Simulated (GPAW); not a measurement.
## H-GaN-H chair monolayer: simulated STM images

Aim: Tersoff-Hamann images of H-GaN-H chair monolayer at several biases.

Method: GPAW, PAW setups; layer in a repeated cell with vacuum, relaxation of atoms and in-plane cell, in the first sound run; inputs show where later runs differ, in GPAW 26.7.0.

### 1. The structure

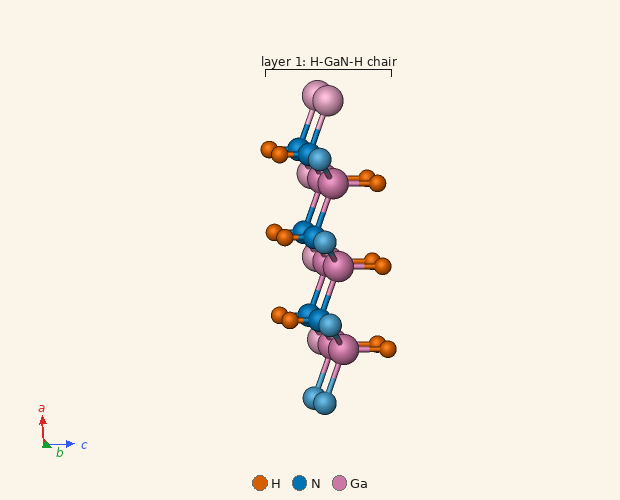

The starting structure, seen from the side, with the c axis across the page (hydrogen orange, nitrogen blue, gallium pink). 3×2×1 cells are drawn. Some periodic images of atoms are drawn too.

The cell holds 4 atoms: 2 H, 1 N and 1 Ga. Its edges and angles: a = 3.184 Å, b = 3.184 Å, c = 17.193 Å, α = 90.0°, β = 90.0°, γ = 120.0°. Vacuum lies along c.

As a file:

```cif
data_structure
_symmetry_space_group_name_H-M 'P 1'
_symmetry_Int_Tables_number 1
_cell_length_a 3.1845
_cell_length_b 3.1845
_cell_length_c 17.1933
_cell_angle_alpha 90.000
_cell_angle_beta 90.000
_cell_angle_gamma 120.000
_cell_volume 151.00
loop_
_atom_site_label
_atom_site_type_symbol
_atom_site_fract_x
_atom_site_fract_y
_atom_site_fract_z
_atom_site_occupancy
H1 H 0.66667 0.33333 0.40714 1
N2 N 0.66667 0.33333 0.46646 1
Ga3 Ga 0.33333 0.66667 0.50388 1
H4 H 0.33333 0.66667 0.59287 1
```

### 2. Relaxation

Forces are removed first; all later runs use this geometry.

Contents of run.py:

```python
import json
import numpy as np
from ase import Atoms
from ase.filters import FrechetCellFilter
from ase.optimize import BFGS
from gpaw import GPAW, PW

slab = Atoms(
    ['H', 'N', 'Ga', 'H'],
    positions=[
        [1.59225, 0.91929, 7.00000],
        [1.59225, 0.91929, 8.02000],
        [-0.00000, 1.83857, 8.66333],
        [-0.00000, 1.83857, 10.19333]],
    cell=[[3.1845, 0.0, 0.0], [-1.59225, 2.75786, 0.0], [0.0, 0.0, 17.1933]],
    pbc=[True, True, True])

slab.calc = GPAW(mode=PW(600), xc='PBE', kpts={'size': (12, 12, 1), 'gamma': True},
                 occupations={'name': 'fermi-dirac', 'width': 0.05}, nbands='200%',
                 convergence={'density': 1e-05}, maxiter=200,
                 symmetry={'tolerance': 1e-3}, txt='slab.txt')
result = {}
# The in-plane cell is free; stress needs a cell that repeats along all three vectors
path = []
opt = BFGS(FrechetCellFilter(slab, mask=[1, 1, 0, 0, 0, 1]), maxstep=0.2)
opt.attach(lambda: path.append((slab.get_potential_energy(), slab.positions.tolist(), slab.get_forces().tolist())))
result['relaxed'] = bool(opt.run(fmax=0.02, steps=45))
result['path'] = path
result['cell'] = slab.cell.tolist()
print('in-plane lattice', slab.cell.cellpar().round(4)[[0, 1, 5]])
energy = slab.get_potential_energy()
fermi = slab.calc.get_fermi_level()
v = slab.calc.get_electrostatic_potential().mean((0, 1)) - fermi
n = slab.calc.get_pseudo_density().mean((0, 1))
L = slab.cell[2, 2]
z = np.arange(len(v)) * L / len(v)
low, high = slab.positions[:, 2].min(), slab.positions[:, 2].max()
below, above = np.interp([low - 4.8, high + 4.8], z, v)
slopes = [np.interp(x, z, np.gradient(v, z)) for x in (low - 4.8, high + 4.8)]
eps = np.array([[slab.calc.get_eigenvalues(k, s) for k in range(len(slab.calc.get_ibz_k_points()))]
                for s in range(slab.calc.get_number_of_spins())]) - fermi
top, bottom = eps[eps < 0].max(), eps[eps > 0].min()
dipole = slab.get_dipole_moment()[2]
print(f'energy {energy:.4f} eV, Fermi level {fermi:.4f} eV, dipole {dipole:.5f} e A')
print(f'potential 4.8 A off the faces, from the Fermi level: lower {below:.4f} eV, upper {above:.4f} eV')
print(f'slope of the potential there: lower {slopes[0]:.5f}, upper {slopes[1]:.5f} eV/A')
print(f'nearest levels on the mesh: {top:.4f} and {bottom:.4f} eV')
print('magnetic moment', round(slab.get_magnetic_moment(), 3))
result.update(energy=energy, fermi=fermi, dipole=dipole, below=below, above=above, slopes=slopes, edges=[top, bottom],
              z=z.tolist(), v=v.tolist(), n=n.tolist(), positions=slab.positions.tolist(),
              forces=slab.get_forces(apply_constraint=False).tolist(), moments=slab.get_magnetic_moments().tolist())
json.dump(result, open('result.json', 'w'))
```

On the command line:

```
OMP_NUM_THREADS=1 OPENBLAS_NUM_THREADS=1 python run.py
```

Output:

```text
Step          Energy          fmax
BFGS:    0      -18.551683        1.309125
BFGS:    1      -18.594803        0.888945
BFGS:    2      -18.663930        0.648230
BFGS:    3      -18.680939        0.210004
BFGS:    4      -18.682545        0.081460
BFGS:    5      -18.682588        0.016322
in-plane lattice [  3.2104   3.2104 120.    ]
energy -18.6826 eV, Fermi level -2.2691 eV, dipole -0.20173 e A
potential 4.8 A off the faces, from the Fermi level: lower 3.6916 eV, upper 4.7015 eV
slope of the potential there: lower -0.23797, upper -0.23754 eV/A
nearest levels on the mesh: -1.5824 and 1.6229 eV
magnetic moment 0.0
```

The job ended after 78 s (1 thread of Arm Neoverse V2, shared host; peak memory 0.28 GiB).

Numbers from this step:

```yaml
dipole_along_the_normal: -0.2017 e·Å
levels_nearest_the_fermi_level_on_the_mesh: -1.582, 1.623 eV from the Fermi level
```

The electrostatic potential energy of an electron (without an applied field's), less the Fermi level, planar mean by z:

```tsv
z (Å)	electrostatic potential energy of an electron (without an applied field's), less the Fermi level, planar mean (eV)
0	4.20
1	3.96
2	3.72
3	3.49
4	3.25
5	3.00
6	2.63
7	0.407
8	-13.2
9	-9.60
10	2.81
11	5.16
12	5.41
13	5.19
14	4.96
15	4.72
16	4.48
17	4.25
```

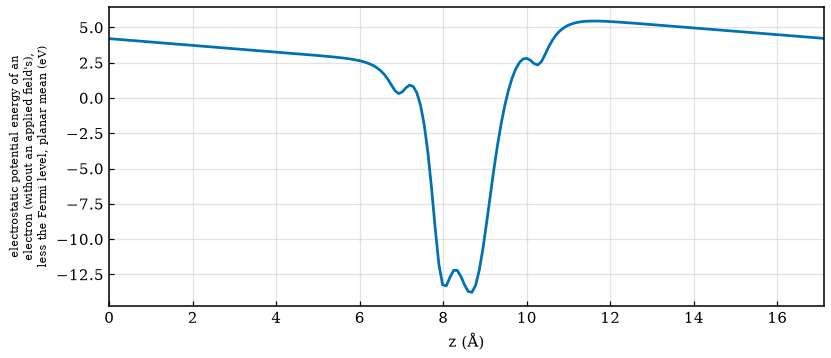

Electrostatic potential energy of an electron (without an applied field's), less the Fermi level, planar mean, plotted against z.

Table of pseudo valence density, planar mean by z:

```tsv
z (Å)	pseudo valence density, planar mean (e/Å³)
4	1.4e-5
5	3.3e-4
6	0.00855
7	0.180
8	0.709
9	0.133
10	0.151
11	0.0273
12	0.00127
13	5.4e-5
```

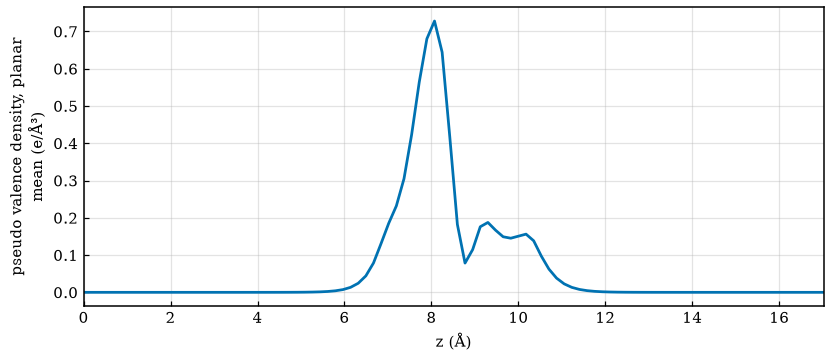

Pseudo valence density, planar mean, plotted against z.

The relaxation lowered the energy of the cell by 0.131 eV (energies extrapolated to zero smearing; the optimiser's log prints free energies). The largest force left on a free atom is 0.016 eV/Å.

### 3. The slab's potential

With the geometry fixed, the planar mean of the potential gives the vacuum level on each side.

This step: GPAW, PAW setups; slab in vacuum (GPAW 26.7.0).

The cell differs from the one that the last finished run ended in (c 17.193 → 17.345 Å).

Contents of run.py:

```python
import json
import numpy as np
from ase import Atoms
from ase.dft.stm import STM
from gpaw import GPAW, PW

slab = Atoms(
    ['H', 'N', 'Ga', 'H'],
    positions=[
        [1.60520, 0.92677, 7.00000],
        [1.60520, 0.92677, 8.02463],
        [-0.00000, 1.85352, 8.76301],
        [-0.00000, 1.85352, 10.34525]],
    cell=[[3.2104, -0.0, 0.0], [-1.6052, 2.78029, 0.0], [0.0, 0.0, 17.3452]],
    pbc=[True, True, False])

slab.calc = GPAW(mode=PW(500), xc='PBE', kpts={'size': (12, 12, 1), 'gamma': True},
                 occupations={'name': 'fermi-dirac', 'width': 0.05}, nbands='200%',
                 convergence={'density': 1e-05}, maxiter=200,
                 poissonsolver={'dipolelayer': 'xy'},
                 symmetry={'tolerance': 1e-3}, txt='slab.txt')
result = {}
energy = slab.get_potential_energy()
fermi = slab.calc.get_fermi_level()
v = slab.calc.get_electrostatic_potential().mean((0, 1)) - fermi
n = slab.calc.get_pseudo_density().mean((0, 1))
L = slab.cell[2, 2]
z = np.arange(len(v)) * L / len(v)
low, high = slab.positions[:, 2].min(), slab.positions[:, 2].max()
below, above = np.interp([low - 4.8, high + 4.8], z, v)
slopes = [np.interp(x, z, np.gradient(v, z)) for x in (low - 4.8, high + 4.8)]
eps = np.array([[slab.calc.get_eigenvalues(k, s) for k in range(len(slab.calc.get_ibz_k_points()))]
                for s in range(slab.calc.get_number_of_spins())]) - fermi
top, bottom = eps[eps < 0].max(), eps[eps > 0].min()
dipole = slab.get_dipole_moment()[2]
print(f'energy {energy:.4f} eV, Fermi level {fermi:.4f} eV, dipole {dipole:.5f} e A')
print(f'potential 4.8 A off the faces, from the Fermi level: lower {below:.4f} eV, upper {above:.4f} eV')
print(f'slope of the potential there: lower {slopes[0]:.5f}, upper {slopes[1]:.5f} eV/A')
print(f'nearest levels on the mesh: {top:.4f} and {bottom:.4f} eV')
print('magnetic moment', round(slab.get_magnetic_moment(), 3))
result.update(energy=energy, fermi=fermi, dipole=dipole, below=below, above=above, slopes=slopes, edges=[top, bottom],
              z=z.tolist(), v=v.tolist(), n=n.tolist(), positions=slab.positions.tolist(),
              forces=slab.get_forces(apply_constraint=False).tolist(), moments=slab.get_magnetic_moments().tolist())

# Images need the states of the whole zone, up to time reversal
slab.calc = slab.calc.fixed_density(symmetry={'point_group': False}, txt='states.txt', nbands='290%',
                                    convergence={'bands': 'CBM+1.3'})
stm = STM(slab)
result['stm'] = []
for bias in [-1.0, 1.0]:
    height = high + 4.0
    current = stm.get_averaged_current(bias, height)
    x, y, h = stm.scan(bias, current)
    i, f = divmod(height / L * stm.ldos.shape[2], 1)
    I = abs((1 - f) * stm.ldos[:, :, int(i)] + f * stm.ldos[:, :, int(i) + 1])
    print(f'bias {bias} V: mean current at 4.0 A {current:.4e}, corrugation {np.ptp(h):.4f} A')
    result['stm'].append(dict(bias=bias, current=current, h=(h - high).tolist(), I=I.tolist()))
json.dump(result, open('result.json', 'w'))
```

Output:

```text
energy -18.2235 eV, Fermi level -2.8538 eV, dipole -0.16035 e A
potential 4.8 A off the faces, from the Fermi level: lower 3.1400 eV, upper 6.3893 eV
slope of the potential there: lower -0.00016, upper 0.00026 eV/A
nearest levels on the mesh: -1.0234 and 1.9510 eV
magnetic moment 0.0
bias -1.0 V: mean current at 4.0 A 0.0000e+00, corrugation 0.0000 A
bias 1.0 V: mean current at 4.0 A 0.0000e+00, corrugation 0.0000 A
```

The job ended after 45 s (1 thread; peak memory 0.35 GiB).

Numbers from this step:

| Item | Value |
| --- | --- |
| dipole along the normal | -0.1603 e·Å |
| levels nearest the Fermi level on the mesh | -1.023, 1.951 eV from the Fermi level |
| upper work function | 6.389 eV |
| lower work function | 3.140 eV |
| upper ionisation energy | 7.413 eV |

Electrostatic potential energy of an electron (without an applied field's), less the Fermi level, planar mean against z:

```tsv
z (Å)	electrostatic potential energy of an electron (without an applied field's), less the Fermi level, planar mean (eV)
0	4.76
2	3.14
4	3.14
6	3.01
8	-12.1
10	3.42
12	6.36
14	6.39
16	6.39
```

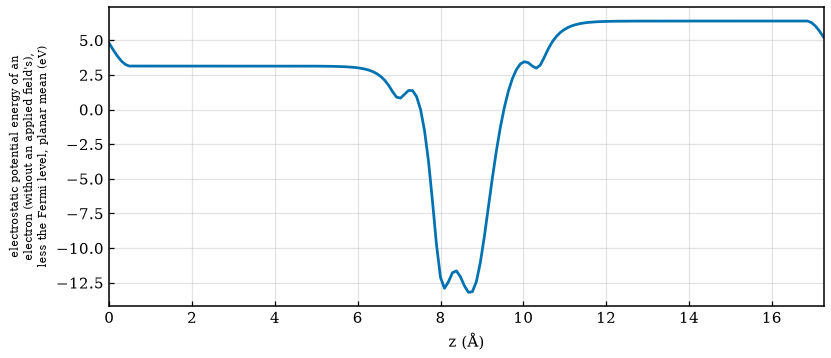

Electrostatic potential energy of an electron (without an applied field's), less the Fermi level, planar mean against z.

Table of pseudo valence density, planar mean by z:

```tsv
z (Å)	pseudo valence density, planar mean (e/Å³)
4	1.6e-5
5	3.0e-4
6	0.00722
7	0.161
8	0.685
9	0.116
10	0.149
11	0.0317
12	0.00143
13	5.8e-5
```

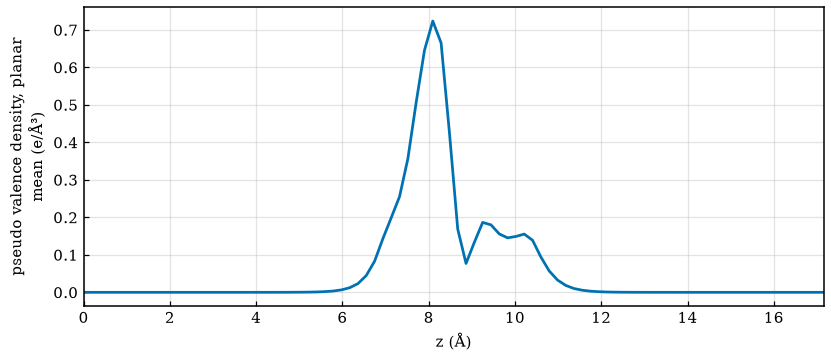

Pseudo valence density, planar mean against z.

Force by atom:

```tsv
atom	x (eV/Å)	y (eV/Å)	z (eV/Å)	size
H1	0.000	0.000	-0.108	0.108
N2	0.000	0.000	0.081	0.081
Ga3	0.000	0.000	0.114	0.114
H4	0.000	0.000	-0.034	0.034
```

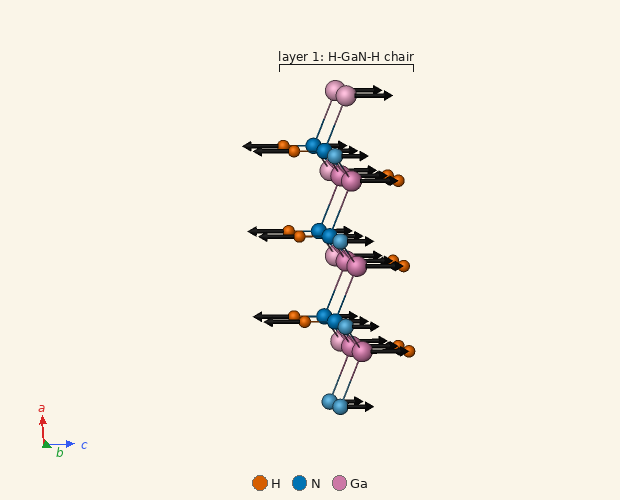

Force as arrows, the longest 0.114 eV/Å. 3×2×1 cells are drawn. Some periodic images of atoms are drawn too.

The layer is gapped, so the Fermi level lies somewhere inside the gap, set by smearing and numerics, and these work functions are no property of the material; the band edges below the vacuum level are. The potential is flat to 2.6e-4 eV/Å where it is read, so the vacuum is wide enough. At -1 and 1 V the search found no usable constant-current contour near the set height, since the window lies inside the gap and carries no current, so the printed corrugation is no image; it is left out.

### 4. Results

```yaml
work_function_upper_and_lower_face_fermi_level_placed_in_the_gap_by_the_smearing: 6.389 and 3.140 eV
ionisation_energy_from_the_upper_face_highest_filled_level_on_the_mesh: 7.41 eV
electron_affinity_from_the_upper_face_lowest_empty_kohn_sham_level_on_the_mesh: 4.44 eV
dipole_along_the_normal: -0.160 e Å
```

In words: With plane waves and PBE the ionisation energy from the upper face is 7.41 eV and the Kohn-Sham electron affinity 4.44 eV. The two faces differ by 3.2 eV, the step that the slab's dipole makes (e p/(ε0 A) gives 3.3 eV), so the dipole layer is needed. The levels nearest the Fermi level on the mesh lie 2.97 eV apart, so the slab is gapped there: the smearing puts the Fermi level inside the gap, and from either face the ionisation energy is the work function plus 1.0 eV. Both are Kohn-Sham levels on the mesh, and semilocal gaps are too small, so the affinity tends to come out too large and the ionisation energy too small. The relaxation of atoms and cell ran in a fully periodic cell without the dipole layer, so the atoms of this polar layer felt a small spurious field. The layer's cell and atoms come from the relaxation; spin-orbit coupling and temperature are left out.

[Logs are printed without paths, hosts, clocks, repeated set-up lines and the standing remarks that a program may print on its own settings, such as how far it seeks lower states.]

[Hosts, paths, dates, database ids (printed as entryN), source tags and the programs' standing remarks are cut or masked in the printed files.]
